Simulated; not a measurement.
# Band-structure calculation, with input and output: VMo₃Te₈ (part 1 of 2)

The run: band-structure calculation of VMo₃Te₈ (12 atoms in the cell). Method and program: DFT PBE, scalar-relativistic, plane waves, PAW, spin-polarised.

The structure was made by a generator, so it may or may not be a known phase.

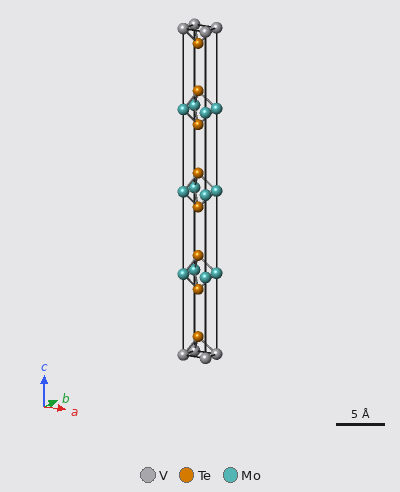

*The structure (ball-and-stick view of the cell of the calculation, seen slightly off an axis). An atom can appear more than once, as a periodic image.*

Near neighbours in the periodic cell (some may lie outside the picture): V has 6 Te at 2.71 Å; Te has 3 Mo at 2.74 Å; Te has 3 V at 2.71 Å; Mo has 6 Te at 2.74 Å.

Summary:

```json
{"quantity": "outcome", "value": "converged"}
{"quantity": "space group (tolerance 0.01 Å)", "value": "P-6m2 (187)"}
{"quantity": "electrons treated", "value": "183"}
{"quantity": "free energy", "value": "−73623.4381 eV"}
{"quantity": "Fermi energy", "value": "8.386 eV"}
{"quantity": "gap on the k-point mesh", "value": "0.16 eV"}
{"quantity": "gap on the band path", "value": "0.16 eV"}
{"quantity": "net moment of the cell", "value": "0.99 μB"}
{"quantity": "integrated absolute moment", "value": "1.37 μB"}
{"quantity": "pressure", "value": "−0.01 GPa"}
{"quantity": "largest force (length of the vector)", "value": "0.006 eV/Å"}
{"quantity": "hardware", "value": "4 threads of Arm Neoverse V1, 24 GiB of memory available, shared host"}
{"quantity": "wall time", "value": "8.6 min (CPU time 34 min)"}
{"quantity": "peak memory", "value": "4.1 GiB"}
```

Remarks:

Warnings of the run: the state was not tested for a lower one. Spin-orbit coupling is left out, which matters for Te.

The input:
```yaml
crystal:
  lattice:
    - [3.5659804486, 0.0, 0.0]
    - [-1.7829902243, 3.0882296579, 0.0]
    - [0.0, 0.0, 34.7841793]
  atoms:
    - { symbol: V, position: [0.0, 0.0, 0.0], spin: 1.08 }
    - { symbol: Te, position: [0.3333333333, 0.6666666667, 0.195867] }
    - { symbol: Te, position: [0.3333333333, 0.6666666667, 0.448132] }
    - { symbol: Te, position: [0.3333333333, 0.6666666667, 0.700397] }
    - { symbol: Te, position: [0.3333333333, 0.6666666667, 0.949329] }
    - { symbol: Te, position: [0.3333333333, 0.6666666667, 0.050671] }
    - { symbol: Te, position: [0.3333333333, 0.6666666667, 0.299603] }
    - { symbol: Te, position: [0.3333333333, 0.6666666667, 0.551868] }
    - { symbol: Te, position: [0.3333333333, 0.6666666667, 0.804133] }
    - { symbol: Mo, position: [0.0, 0.0, 0.247734] }
    - { symbol: Mo, position: [0.0, 0.0, 0.5] }
    - { symbol: Mo, position: [0.0, 0.0, 0.752266] }
basis:
  ecutwfc: 420
kpoints:
  mp_grid: { grid: [12, 12, 2] }
  band_path:
    path:
      - [[0.0, 0.0, 0.0], [0.5, 0.0, 0.0], [0.33333333, 0.33333333, 0.0], [0.0, 0.0, 0.0], [0.0, 0.0, 0.5], [0.5, 0.0, 0.5], [0.33333333, 0.33333333, 0.5], [0.0, 0.0, 0.5]]
      - [[0.5, 0.0, 0.5], [0.5, 0.0, 0.0]]
      - [[0.33333333, 0.33333333, 0.5], [0.33333333, 0.33333333, 0.0]]
    npoints: 10
hamiltonian:
  xc: pbe
scf:
  occupations: { method: gaussian, width: 0.1 }
  n_extra_bands: 30
output:
  forces: true
  stress: true
  eigenvalues: true
  populations: true
  dos: { projected: true, de: 0.02, nscf_kmesh: { grid: [15, 15, 3] } }
  bader: false
  write_density: true
  write_potential: true
  elf: true
  volumetric_format: npy
magnetization:
  spin_polarized: true
checkpoint:
  read: start.run
  write: ck
  compress: false
  write_wavefunctions: false
  write_every: 100000
```

Launched with:
```bash
dft run input.yaml --threads 4 --pin off --max-ram 8192MiB --backend cpu --events-out ev --progress --plain --runs-dir out
```

Log:
```
Warning: checkpoint.read: spin seed differs: saved cb8a20f5719d…, current 0279e83e6ec6…; the loaded state replaces the seed-built initial guess (but the starting_ns of a DFT+U solve that opens without the state's occupation matrices), so the run may converge into the producing seed's basin, or, where the symmetry group that follows from this deck's starting moments and starting_ns does not hold the saved magnetisation, lose that magnetisation at its first build. Where atoms have moved since the state was saved, this difference can also decide whether moments are moved with them. A self-consistent run of this deck without the state starts from its starting moments and, under a DFT+U term, its starting_ns
scf.n_extra_bands = 30 over 92 filled bands (N_el = 183.0): the run solves 122 bands
Engine: dft, aarch64-unknown-linux-gnu
Pseudopotentials: kind: paw
Pseudopotential: V, paw, valence charge 13, recommended cutoff 420 eV (normal), V.paw
Pseudopotential: Te, paw, valence charge 16, recommended cutoff 420 eV (normal), Te.paw
Pseudopotential: Mo, paw, valence charge 14, recommended cutoff 420 eV (normal), Mo.paw
Functional definition: PBE
  parameter kappa = 0.804
  parameter beta = 0.06672455060314922
  exchange = pbe_x(kappa = kappa, mu = beta*pi^2/3)
  correlation = pbe_c(beta = beta)
Crystal: 12 atoms, lattice volume = 383.063 Å³
Basis set: ecut = 420 eV, 7383 PW (Γ), exchange–correlation on 48×48×480 points (8 copies of the dense FFT grid, shifted against one another)
Bands: 122, of which v1, the nominal top of the filled ones, is band 92 counted from 1 (91 counted from 0)
Symmetry: 12 space group operations
Space group: P-6m2 (ITA 187), of the structure as read, at distance tolerance 7.3e-5 Å
Magnetic group: BNS 187.209 (UNI 1439), of the structure as read, at distance tolerance 7.3e-5 Å
k-points: 38 of 288 (time reversal used)
Non-local potential: V, projectors of the file, l = 0: 3, l = 1: 2, l = 2: 3, l = 3: 1
Non-local potential: Te, projectors of the file, l = 0: 2, l = 1: 2, l = 2: 2, l = 3: 2
Non-local potential: Mo, projectors of the file, l = 0: 3, l = 1: 2, l = 2: 2, l = 3: 1
PAW form: soft (Blöchl's): semilocal exchange-correlation on the pseudo side does not see the compensation charge
PAW one-centre angular grid: V, 590 points (default); XC on 64 Gauss nodes
PAW one-centre angular grid: Te, 590 points (default); XC on 64 Gauss nodes
PAW one-centre angular grid: Mo, 590 points (default); XC on 64 Gauss nodes
Initial density: read from a saved state, or passed on in memory by an earlier SCF of this step, an earlier step, the calling program or the single point that the run made first
Stability of the state it starts from, as read at its close in the collinear treatment: not read negative (Ritz values of 1 − χ₀K, real part plus size of imaginary part, from 0.86 to 3.7, by its mixing steps under the symmetry group of the SCF that read it); its run was given moments
Starting moments: Σ|m| = 1.08 μB on 1 of 12 sites; this step starts from the density that it was given
Initial wavefunctions: pseudopotential atomic-orbital guess
Functional: x = pbe(κ = 0.804, μ = 0.2195149727645171), c = pbe(β = 0.06672455060314922)
iter 1 solved again at ethr=1.82e-7 eV; its pass at ethr=3.10e-3 eV (dr2=3.33e-4 eV) is discarded
SCF iter   1: F=—  HF=-73623.437950 eV  |F-HF|=—  |Δ(HF+E_count)|=         —  Δρ=3.51e-7 (↑3.33e-7 ↓3.51e-7)  dr2=1.13e-9  dr2_m=1.07e-11  M=0.990 μB ∫|m|=1.368 μB  β_m=0.30  ethr=1.82e-7  ⟨swp⟩=4.2  Hψ=63637  notcnv=0  defer=5
eigensolver tolerance schedule: the retry pair's looser diagonalisation over-reported the residual by 293487.06 of it (diagonalisation noise at an unbounded share of the residual, at the tolerance the schedule requests for it); recorded, not acted on — ethr = c·dr2/N_el stays at c = 1.0e-1
preconditioner: auto → Resta (q_TF=auto, 2.412 Å⁻¹)  ε∞=4.6  [insulator: Δε(μ)=0.158 eV  Ē_g=8.451 eV  σ=0.100 eV  W_gap=0.74  n_scr=116 (ndim 8)  ℏωp=16.0 eV  f_vac=0.224  D(μ)=0.49/eV (n_scr^D=4)  ε∞_Penn≈4.6]
spin=Collinear: Resta preconditioning applied to the charge; magnetization (m = ρ↑ − ρ↓) channel mixes plain (no charge-response kernel on spin).
SCF iter   2: F=—  HF=-73623.438068 eV  |F-HF|=—  |Δ(HF+E_count)|=   1.17e-4  Δρ=1.77e-7 (↑1.77e-7 ↓1.61e-7)  dr2=8.46e-10  dr2_m=1.56e-12  M=0.990 μB ∫|m|=1.368 μB  β_m=0.25  ethr=1.00e-12  ⟨swp⟩=15.4  Hψ=68225  notcnv=0
SCF iter   3: F=-73623.438068 eV  HF=-73623.438068 eV  |F-HF|=8.73e-11  |Δ(HF+E_count)|=  4.37e-11  Δρ=8.04e-8 (↑7.26e-8 ↓8.04e-8)  dr2=8.40e-11  dr2_m=2.49e-13  M=0.990 μB ∫|m|=1.368 μB  ethr=1.00e-12  ⟨swp⟩=4.9  Hψ=35223  notcnv=0
SCF 1 converged in 3 iterations: F = -73623.438068 eV  dr2 = 8.40e-11
  greatest PAW one-centre occupation: 0.999 electrons in one spin orbital (limit 2), on the V atom at site 0 (counted from 0), in its partial waves of l = 0
NSCF: frozen V_eff on 93 k-points
NSCF: frozen V_eff on 54 k-points
SCF converged after 3 iterations
Magnetization: 0.9896 μB (91.9948 up, 91.0052 down)
Absolute magnetization: 1.3718 μB (∫|ρ↑−ρ↓|, with the PAW one-centre terms)
Spin contamination: 0.0486 ħ² per cell (⟨S²⟩ above its minimum at these occupations)
Per-site moments (μB) at R_I (Å): [(0.9860632752977655, 1.1179677216657669), (0.00021257841832520152, 1.1292031942524448), (3.150672313266912e-7, 1.1292126508047056), (1.0739213810711349e-5, 1.1292221074600923), (-0.05846687933027487, 1.1179677216657677), (-0.05846687933027465, 1.1179677216657669), (1.0739213810865814e-5, 1.1292221074600919), (3.15067231514356e-7, 1.1292126508047051), (0.0002125784183253329, 1.1292031942524439), (0.00011413092200629616, 1.1292031942524448), (5.046418150516033e-7, 1.1292126508047051), (0.00011413092200630329, 1.1292031942524439)]
Free energy (F): -73623.438068 eV
Harris-Foulkes:  -73623.438068 eV  (|F-HF|=8.73e-11)
Internal energy: -73623.435595 eV  (E = F + TS)
E sigma→0 (E₀):  -73623.436831 eV
Entropy (-TS):   -0.002473 eV (-0.206 meV/atom)
Fermi energy:    8.385640 eV
--- Per-component energies (eV) ---
  E_band       = -3043.432430
  E_kinetic    = 3104.832997
  E_local      = -25539.939527  (includes V_loc(G=0)·N_el)
  E_nonlocal   = -2093.506490
  E_hartree    = 13422.397038
  E_xc         = -1674.355177
  E_vxc        = -1684.347715  (∫ρ·V_xc dr)
  E_paw        = -48019.530653  (= ΣΔE_a)
  E_vpaw       = -3675.263287  (= ΣTr[D̂ρ^β])
  E_aug_tail   = -0.001084  (compensation charges beyond the density's cutoff)
  E_ewald      = -12823.332697
  E_smearing   = -0.002473  (= −TS)
  E_closure    = 0.000000  (closes the sum)
  Σ components = -73623.438068   (vs F -73623.438068, Δ=0.00e0)
--- Forces (eV/Å), atoms counted from 1 ---
  atom   1  V     -0.00000000     0.00000000     0.00000000
  atom   2  Te     0.00000000    -0.00000000    -0.00360389
  atom   3  Te    -0.00000000    -0.00000000     0.00071614
  atom   4  Te     0.00000000    -0.00000000     0.00203238
  atom   5  Te    -0.00000000    -0.00000000     0.00602895
  atom   6  Te     0.00000000    -0.00000000    -0.00602895
  atom   7  Te    -0.00000000    -0.00000000    -0.00203238
  atom   8  Te     0.00000000    -0.00000000    -0.00071614
  atom   9  Te     0.00000000    -0.00000000     0.00360389
  atom  10  Mo    -0.00000000     0.00000000     0.00503846
  atom  11  Mo     0.00000000     0.00000000     0.00000000
  atom  12  Mo    -0.00000000     0.00000000    -0.00503846
  max |Σ_I F_I| component: 4.63e-17 eV/Å
--- Stress (GPa, compression-positive) ---
       -0.004669      -0.000000       0.000000
       -0.000000      -0.004669       0.000000
        0.000000       0.000000      -0.010581
  P = ⅓ Tr σ = -0.0066 GPa (-0.066 kbar)
--- Band table (eV; the first three rows and the last of 76) ---
  k-point 0 ↑: bands = ["-56.2461", "-52.4294", "-52.4037", "-52.4037", "-30.1396", "-30.1396", "-30.0115", "-28.2351", "-28.2351", "-28.2248", "-28.2248", "-28.2093", "-28.2093", "-28.2093", "-28.2093", "-28.1982", "-28.1982", "-28.1982", "-28.1982", "-28.1667", "-28.1667", "-28.1561", "-28.1561", "-28.1422", "-28.1408", "-28.1408", "-28.1408", "-28.1408", "-28.1334", "-28.1295", "-28.1295", "-28.1295", "-28.1295", "-28.1164", "-28.1164", "-28.1067", "-28.1067", "-28.0206", "-28.0206", "-28.0161", "-28.0161", "-27.9586", "-27.9586", "-27.9564", "-27.9564", "-27.9506", "-27.9391", "-26.5654", "-26.5395", "-26.5394", "-26.4487", "-26.4487", "-26.4232", "-26.4232", "-26.4232", "-26.4232", "-4.2346", "-4.2077", "-4.2072", "-4.0794", "-3.2998", "-3.2716", "-3.2705", "-3.1463", "3.3382", "3.4022", "3.4279", "3.6270", "6.4007", "6.6151", "6.6151", "6.6160", "6.6408", "6.6408", "6.6408", "6.6408", "6.6646", "6.9626", "7.0875", "7.0875", "7.3823", "7.3823", "7.4083", "7.4083", "7.4083", "7.4083", "7.7700", "7.8682", "7.8682", "7.9103", "7.9404", "8.0945", "11.2725", "11.2725", "11.2766", "11.2766", "11.2892", "11.2892", "11.3046", "11.3046", "11.3064", "11.3064", "11.5482", "11.5482", "11.5756", "11.5756", "11.5765", "11.5765", "12.6561", "13.0580", "13.1448", "13.8812", "14.3050", "14.5791", "14.5800", "14.8097", "16.2837", "16.3253", "16.3350", "16.4770", "16.5620", "17.0598"]
```
